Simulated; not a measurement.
# In on several prototypes: ranking of structure types by relaxed energy from a Python script

Wanted for In on several prototypes: a ranking of structure types by relaxed energy.

Program: the Python package of the program. Level of theory: DFT PBEsol, plane waves, PAW. These are calculated values, not measurements.

## Step 1: The structure

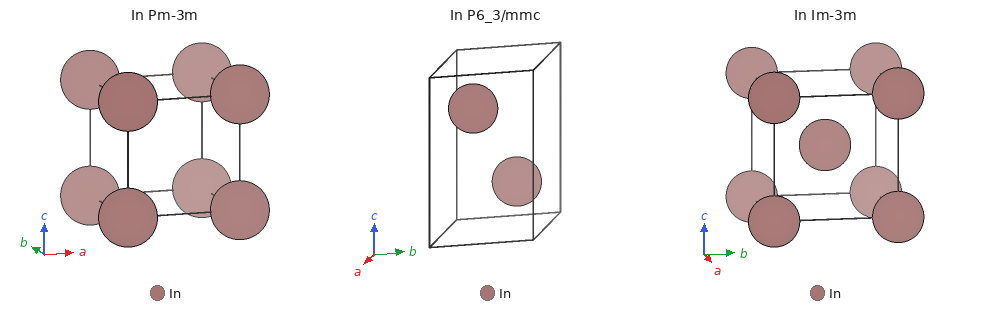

The starting structures, one conventional cell each, each at its own scale.

The script holds or builds the structure itself.

## Step 2: Script

in_run.py

```python
"""In on common prototypes, each relaxed."""

import warnings

import dft as az
import numpy as np
import pandas as pd
import spglib


def sc(A, a):
    return (
        az.Lattice.cubic(a)
        .space_group(221)
        .atom(A, (0, 0, 0))
    )


def hcp(A, a):
    return (
        az.Lattice.from_parameters(a, a, 1.633 * a, alpha=90, beta=90, gamma=120)
        .space_group(194)
        .atom(A, (1 / 3, 2 / 3, 0.25))
    )


def bcc(first, a):
    return (
        az.Lattice.bcc(a)
        .space_group(229)
        .atom(first, (0, 0, 0))
        .primitive()
    )


def run_phase(name, crystal):
    calc = (
        crystal.calculation()
        .functional("PBEsol")
        .basis(500)
        .kpoints(spacing=0.33)
        .occupations("cold", width=0.1)
        .stress()
        .band_table()
    )
    calc = calc.relax(force_tolerance=0.03, cell=True)
    return calc.run(threads=1)


def volume_per_atom(outcome):
    return abs(np.linalg.det(outcome.lattice.cell_ang)) / len(outcome.lattice.sites)


def pressure_gpa(outcome):
    return float(np.trace(outcome.report["stress_gpa"]) / 3)


def space_group(outcome):
    sites = outcome.report["lattice"]["sites"]
    kinds = sorted({site["symbol"] for site in sites})
    cell = (outcome.lattice.cell_ang, [site["position_frac"] for site in sites], [kinds.index(site["symbol"]) for site in sites])
    return spglib.get_spacegroup(cell, symprec=0.01)

# starting lattice constants are rough guesses; the relaxation finds the rest
warnings.simplefilter("ignore", az.DeckWarning)

phases = {}
phases["sc"] = sc("In", 3.06)
phases["hcp"] = hcp("In", 3.33)
phases["bcc"] = bcc("In", 3.74)

done = {}
for name, crystal in phases.items():
    try:
        done[name] = run_phase(name, crystal)
    except az.NonConvergedError as error:
        print(name, "did not converge:", str(error)[:120])

energy = {name: o.report["energy_sigma0_ev"] / len(o.lattice.sites) for name, o in done.items()}
lowest = min(energy.values())
rows = [(name, len(o.lattice.sites), 1000 * (energy[name] - lowest), volume_per_atom(o), pressure_gpa(o), space_group(o)) for name, o in done.items()]
rows.sort(key=lambda row: row[2])
print(pd.DataFrame(rows, columns=["phase", "atoms", "dE (meV/atom)", "V (A^3/atom)", "P (GPa)", "space group"]).round(4).to_string(index=False))
```

## Step 3: What the engine is handed

The engine receives this input (first run):

```yaml
crystal:
  lattice:
    bravais: cubic
    a: 3.06
  space_group: 221
  atoms:
    - { symbol: In, position: [0.0, 0.0, 0.0] }
basis:
  ecutwfc: 500.0
kpoints:
  mp_grid:
    kspacing: 0.33
hamiltonian:
  xc: pbesol
scf:
  occupations:
    method: cold
    width: 0.1
relax:
  f_tol: 0.03
  cell: {}
output:
  stress: true
  eigenvalues: true
```

## Step 4: The run

Launch:

```console
python in_run.py
```

Standard output:

```text
phase  atoms  dE (meV/atom)  V (A^3/atom)  P (GPa)    space group
  hcp      2         0.0000       25.4145  -0.0027 P6_3/mmc (194)
  bcc      1        40.9422       25.8128   0.0023    Im-3m (229)
   sc      1        89.7033       26.9099  -0.0166    Pm-3m (221)
```

Wall time 14 s (1 thread of Arm Neoverse V2, shared host); peak memory 0.45 GiB.

## Step 5: Inputs of later runs

The engine's inputs for the other runs:

Run 2, against run 1:

```diff
@@ -3,3 +3,7 @@
-    bravais: cubic
-    a: 3.06
-  space_group: 221
+    a: 3.33
+    b: 3.33
+    c: 5.43789
+    alpha: 90.0
+    beta: 90.0
+    gamma: 120.0
+  space_group: 194
@@ -7 +11 @@
-    - { symbol: In, position: [0.0, 0.0, 0.0] }
+    - { symbol: In, position: [0.3333333333333333, 0.6666666666666666, 0.25] }
```

Run 3, against run 1:

```diff
@@ -3,3 +3,3 @@
-    bravais: cubic
-    a: 3.06
-  space_group: 221
+    bravais: bcc
+    a: 3.74
+  space_group: 229
@@ -7,0 +8 @@
+  reduce_to_primitive: true
```

Lines on the test bed's own set-up are left out of the output.

## Step 6: Run by run

From the records of these 3 runs:

| run | system | space group at the end | energy from run 2 (meV/atom) | final volume (Å³/atom) | pressure (GPa) | SCF cycles in all | CPU time (s) |
| --- | --- | --- | --- | --- | --- | --- | --- |
| 1 | In (1 atom) | Pm-3m | 89.70 | 26.91 | -0.02 | 18 | 2.4 |
| 2 | In (2 atoms) | P6_3/mmc | 0.00 | 25.41 | 0.00 | 20 | 7.8 |
| 3 | In (1 atom) | Im-3m | 40.94 | 25.81 | 0.00 | 17 | 2.8 |

Energies are extrapolated to zero smearing width, as in the script. 

## Step 7: The relaxation of run 2, step by step

Step by step:

```csv
step,energy from step 1 (eV/cell),largest force component (eV/Å),pressure (GPa),volume (Å³)
1,0.0000,0.0000,-1.18,52.22
2,-0.0054,0.0000,0.04,50.78
3,-0.0054,0.0000,0.01,50.82
4,-0.0054,0.0000,0.00,50.83
5,-0.0054,0.0000,0.00,50.83
```

Step 1 is the start. Step 5 repeats the geometry before it on a plane-wave basis chosen anew for that cell, so its energy need not be comparable with the rows above.

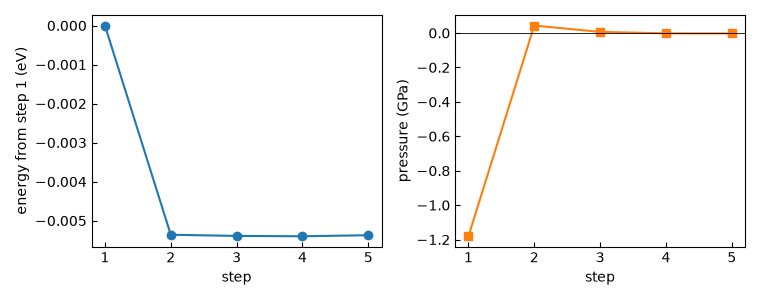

Energy and pressure along the relaxation.

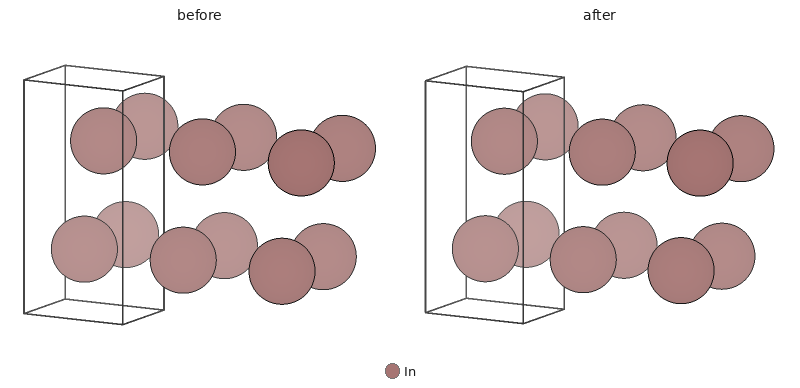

Before and after, at one scale. The change is too small to see at this scale.

|  | before | after | change |
| --- | --- | --- | --- |
| a (Å) | 3.330 | 3.298 | -1.0 % |
| b (Å) | 3.330 | 3.298 | -1.0 % |
| c (Å) | 5.438 | 5.397 | -0.8 % |
| volume (Å³/atom) | 26.11 | 25.41 | -2.7 % |
| shortest distance (Å) | 3.330 | 3.298 | -1.0 % |
| space group (0.01 Å) | P6_3/mmc | P6_3/mmc | same |

Forces and stress were held to the start's 24 operations: a distortion of lower symmetry was not tested.

## Step 8: How the relaxation of run 3 went

The steps of the relaxation:

```csv
step,E - E(step 1) (eV/cell),largest force component (eV/Å),pressure (GPa),volume (Å³)
1,0.0000,0.0000,-0.53,26.16
2,-0.0006,0.0000,-0.08,25.86
3,-0.0006,0.0000,0.00,25.81
4,-0.0006,0.0000,0.00,25.81
```

Step 1 is the start. Step 4 repeats the geometry before it on a plane-wave basis chosen anew for that cell, so its energy need not be comparable with the rows above.

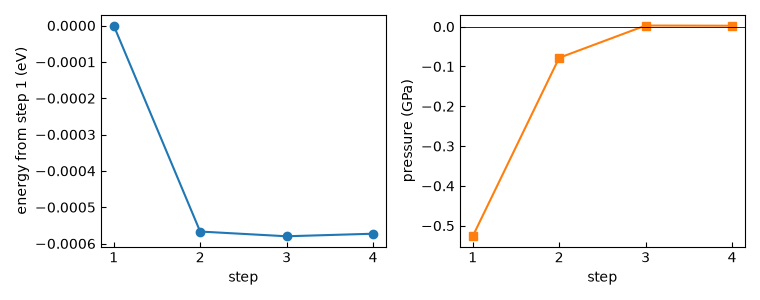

Energy and pressure along the relaxation.

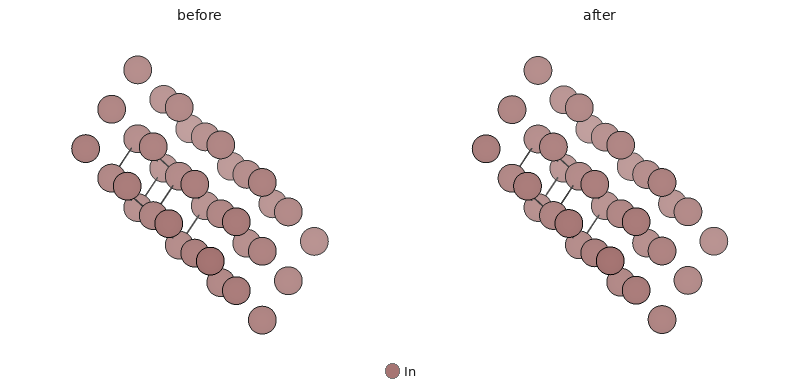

Before and after, at one scale. The change is too small to see at this scale.

Lengths and angles in the start's conventional setting:

|  | before | after | change |
| --- | --- | --- | --- |
| a (Å) | 3.740 | 3.724 | -0.4 % |
| b (Å) | 3.740 | 3.724 | -0.4 % |
| c (Å) | 3.740 | 3.724 | -0.4 % |
| volume (Å³/atom) | 26.16 | 25.81 | -1.3 % |
| shortest distance (Å) | 3.239 | 3.225 | -0.4 % |
| space group (0.01 Å) | Im-3m | Im-3m | same |

Forces and stress were held to the start's 48 operations: a distortion of lower symmetry was not tested.

## Step 9: What came out

| quantity | value |
| --- | --- |
| runs compared | 3 |
| lowest | run 2 (P6_3/mmc) |
| next above it by | 40.9 meV/atom |

**Reading.** By space group at the end of each run: P6_3/mmc (+0 meV an atom, 25.4 Å³), Im-3m (+41 meV an atom, 25.8 Å³) and Pm-3m (+90 meV an atom, 26.9 Å³). In run 2, the volume shrank by 2.7 % over 3 moves, and the space group stayed P6_3/mmc. In run 3, the volume shrank by 1.3 % over 2 moves, and the space group stayed Im-3m. For the metals among these cells the mesh is coarse, so their volumes and pressures are rough. Pressure is positive in compression. The cells are built on prototypes, so they need not be phases found in nature. Rows bear the name of their start, and a relaxation keeps or raises the symmetry. Differences under about 40 meV an atom lie within the error of mesh and functional.
